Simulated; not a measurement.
# CCSDT/3-21G run of CH4 (methane)

Aim: the electronic atomisation energy of CH4 (methane) at CCSDT/3-21G, from 3 runs. 

Program for the calculation: unnamed code.

56 further runs of the same task are left out: 2 that didn't finish, 54 set aside as unsound or not needed.

## (1) The structure to begin with

CH4 has 5 atoms, charge 0, and is taken as a singlet. SMILES: `C`. The coordinates come from a PBE0-D4/def2-TZVP relaxation.

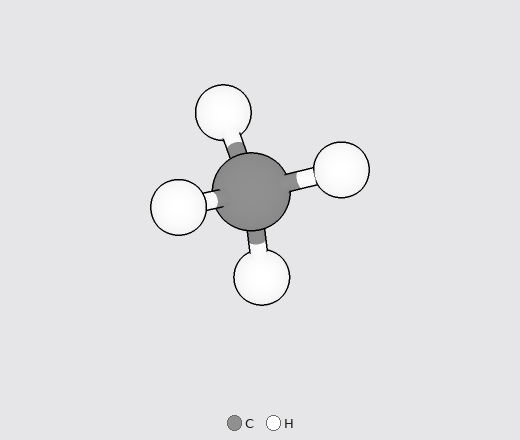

Viewed from a chosen angle; carbon grey, hydrogen white.

## (2) A single-point energy at CCSDT/3-21G

Input file in.yaml:

```yaml
crystal:
  periodic: [false, false, false]
  atoms:
    - symbol: C
      position_ang: [0.000000, -0.000000, -0.000000]
    - symbol: H
      position_ang: [0.159000, -0.243200, 1.050200]
    - symbol: H
      position_ang: [-1.006700, 0.395200, -0.132900]
    - symbol: H
      position_ang: [0.119700, -0.899500, -0.603300]
    - symbol: H
      position_ang: [0.728100, 0.747400, -0.313900]
basis:
  gaussian: {orbitals: 3-21G.json}
correlation: {method: ccsdt, frozen_orbitals: {C: 1, H: 0}}
accuracy: high
scf: {omitted_lower_state_checks: [cluster_reference, increment]}
```

The basis set 3-21G is read from a file made from the Basis Set Exchange's data (not shown).

Command:

```console
$ dft run in.yaml --threads 1 --pin off --max-ram 2610MiB --events-out events.jsonl --progress --plain --runs-dir runs
```

Output:

```text
Warning: RAYON_NUM_THREADS=1 ignored (pool sized by the plan → 1); use --threads N
Functional definition: HF
  name "HF"
  exchange = exact_x
  correlation = 0
these checks for a lower state are left out or cut short: cluster_reference, increment
338 factors; integrals over basis functions are off by at most 3.4e-9 eV
mean field evaluation 1: about -1087.3159 eV, gradient 1.5e1 eV
mean field evaluation 2: about -1087.3010 eV, gradient 1.5e1 eV
mean field evaluation 4: about -1087.8205 eV, gradient 9.7e-1 eV
mean field evaluation 8: about -1087.8229 eV, gradient 6.3e-7 eV
mean field -1087.82287558 eV, -39.9767533249 hartree, gradient 4.2e-8 eV, S^2 0.000000; 0 other end points of the search recorded, 0 dependent functions left out
1 core orbitals not correlated: weight in the atoms' cores, before any rotation towards them, 1.000 or more for the frozen orbitals, at most 0.000 for the correlated occupied ones
reference -1087.82287558 eV, -39.9767533249 hartree; 4, 4 occupied and 12, 12 virtual orbitals, 338 factors
second order -2.68681117 eV of doubles, -0.00000000 eV of singles
cycle   1  -3.03558848 eV  change   -3.5e-1 eV  update   4.4e-2
cycle   2  -3.22462727 eV  change   -1.9e-1 eV  update   1.7e-2
cycle   3  -3.25068377 eV  change   -2.6e-2 eV  update   4.5e-3
cycle   4  -3.24989257 eV  change    7.9e-4 eV  update   1.2e-3
cycle   5  -3.25013669 eV  change   -2.4e-4 eV  update   2.6e-4
cycle   6  -3.25015765 eV  change   -2.1e-5 eV  update   4.5e-5
cycle   7  -3.25019566 eV  change   -3.8e-5 eV  update   1.1e-5
cycle   8  -3.25019068 eV  change    5.0e-6 eV  update   1.5e-6
cycle   9  -3.25019043 eV  change    2.5e-7 eV  update   3.3e-7
cycle  10  -3.25019040 eV  change    3.5e-8 eV  update   5.8e-8
cycle  11  -3.25019039 eV  change    8.2e-9 eV  update   1.9e-8
cycle  12  -3.25019039 eV  change   2.4e-10 eV  update   1.0e-8
cycle  13  -3.25019004 eV  change    3.5e-7 eV  update   5.6e-8
cycle  14  -3.25018995 eV  change    8.8e-8 eV  update   1.8e-8
cycle  15  -3.25018993 eV  change    2.3e-8 eV  update   4.0e-9
cycle  16  -3.25018993 eV  change   -2.2e-9 eV  update   1.1e-9
cycle  17  -3.25018993 eV  change  -9.3e-10 eV  update  3.0e-10
cycle  18  -3.25018993 eV  change  -5.8e-11 eV  update  6.9e-11
Total energy: -1091.07306551 eV, -40.0961956018 hartree
Checks for a lower state left out: cluster_reference, increment
```

Run time: 0.22 s. Hardware: 1 thread of Arm Neoverse V2, shared host.

## (3) The C atom

Input file in.yaml:

```yaml
crystal:
  periodic: [false, false, false]
  atoms:
    - {symbol: C, position_ang: [0.000000, 0.000000, 0.000000]}
basis:
  gaussian:
    orbitals: 3-21G.json
magnetization:
  spin_polarized: true
  initial_magnetization: 2
correlation:
  method: ccsdt
  frozen_orbitals: {C: 1}
accuracy: high
scf:
  omitted_lower_state_checks: [cluster_reference, increment]
```

The basis set 3-21G is read from a file made from the Basis Set Exchange's data (not shown).

Command:

```console
$ dft run in.yaml --threads 1 --pin off --max-ram 2610MiB --events-out events.jsonl --progress --plain --runs-dir runs
```

Output:

```text
Warning: RAYON_NUM_THREADS=1 ignored (pool sized by the plan → 1); use --threads N
[... 4 set-up lines as earlier in the session ...]
these checks for a lower state are left out or cut short: cluster_reference, increment
42 factors; integrals over basis functions are off by at most 9.6e-9 eV
mean field evaluation 1: about -1019.7341 eV, gradient 4.9e0 eV
mean field evaluation 2: about -1019.7347 eV, gradient 4.9e0 eV
mean field evaluation 4: about -1019.9117 eV, gradient 1.9e-1 eV
mean field evaluation 8: about -1019.9119 eV, gradient 6.4e-5 eV
mean field evaluation 16: about -1019.9119 eV, gradient 3.4e-3 eV
mean field evaluation 32: about -1019.9119 eV, gradient 2.8e-8 eV
mean field -1019.91186813 eV, -37.4810698326 hartree, gradient 2.8e-8 eV, S^2 2.000971; 3 other end points of the search recorded, 0 dependent functions left out
1 core orbitals not correlated: weight in the atoms' cores, before any rotation towards them, 1.000 or more for the frozen orbitals, at most 0.000 for the correlated occupied ones
reference -1019.91186813 eV, -37.4810698326 hartree; 3, 1 occupied and 5, 7 virtual orbitals, 42 factors
second order -0.64256669 eV of doubles, -0.00000000 eV of singles
cycle   1  -0.84285149 eV  change   -2.0e-1 eV  update   3.9e-2
cycle   2  -0.98792215 eV  change   -1.5e-1 eV  update   1.9e-2
cycle   3  -0.99316830 eV  change   -5.2e-3 eV  update   2.7e-3
cycle   4  -0.99352824 eV  change   -3.6e-4 eV  update   3.2e-4
cycle   5  -0.99322239 eV  change    3.1e-4 eV  update   4.4e-5
cycle   6  -0.99335180 eV  change   -1.3e-4 eV  update   1.4e-5
cycle   7  -0.99333088 eV  change    2.1e-5 eV  update   3.3e-6
cycle   8  -0.99332772 eV  change    3.2e-6 eV  update   5.0e-7
cycle   9  -0.99332788 eV  change   -1.6e-7 eV  update   7.8e-8
cycle  10  -0.99332794 eV  change   -5.7e-8 eV  update   3.0e-8
cycle  11  -0.99332800 eV  change   -6.1e-8 eV  update   1.5e-8
cycle  12  -0.99332800 eV  change    1.6e-9 eV  update   6.2e-9
cycle  13  -0.99332796 eV  change    3.9e-8 eV  update   1.6e-8
cycle  14  -0.99332792 eV  change    4.2e-8 eV  update   7.7e-9
cycle  15  -0.99332792 eV  change    2.8e-9 eV  update  4.7e-10
cycle  16  -0.99332792 eV  change  -7.3e-10 eV  update  2.9e-10
cycle  17  -0.99332792 eV  change  -4.7e-10 eV  update  2.0e-10
Total energy: -1020.90519604 eV, -37.5175739602 hartree
Checks for a lower state left out: cluster_reference, increment
```

Run time: 0.38 s. Hardware: 1 thread of Arm Neoverse V2, shared host.

## (4) The H atom: a single-point energy at UHF/3-21G

Input file input.yaml:

```yaml
crystal:
  periodic: [false, false, false]
  atoms:
    - {symbol: H, position_ang: [0.000000, 0.000000, 0.000000]}
basis:
  gaussian:
    orbitals: 3-21G.json
total_charge: 0
magnetization:
  spin_polarized: true
  initial_magnetization: 1
hamiltonian:
  xc: hf
accuracy: high
```

The basis set 3-21G is read from a file made from the Basis Set Exchange's data (not shown).

Run the same way, it converges to -0.49620 Eh (log not shown).

## (5) Summary of results

At CCSDT/3-21G, 1 core orbital frozen:

```
                                            quantity         value
                              molecule: total energy  -40.09620 Eh
molecule: correlation energy (1 core orbital frozen)    -119.4 mEh
                             molecule: T1 diagnostic         0.004
                                C atom: total energy  -37.51757 Eh
  C atom: correlation energy (1 core orbital frozen)     -36.5 mEh
           C atom: ⟨S²⟩ of the reference determinant         2.001
                               C atom: T1 diagnostic         0.002
                                H atom: total energy   -0.49620 Eh
                                        H atom: ⟨S²⟩         0.750
                       electronic atomisation energy     16.159 eV
```

**Reading.** Taking the molecule apart into free atoms costs 16.16 eV (373 kcal/mol), before zero-point energy and without spin-orbit coupling. The basis has no polarisation functions, which makes bonds too weak.
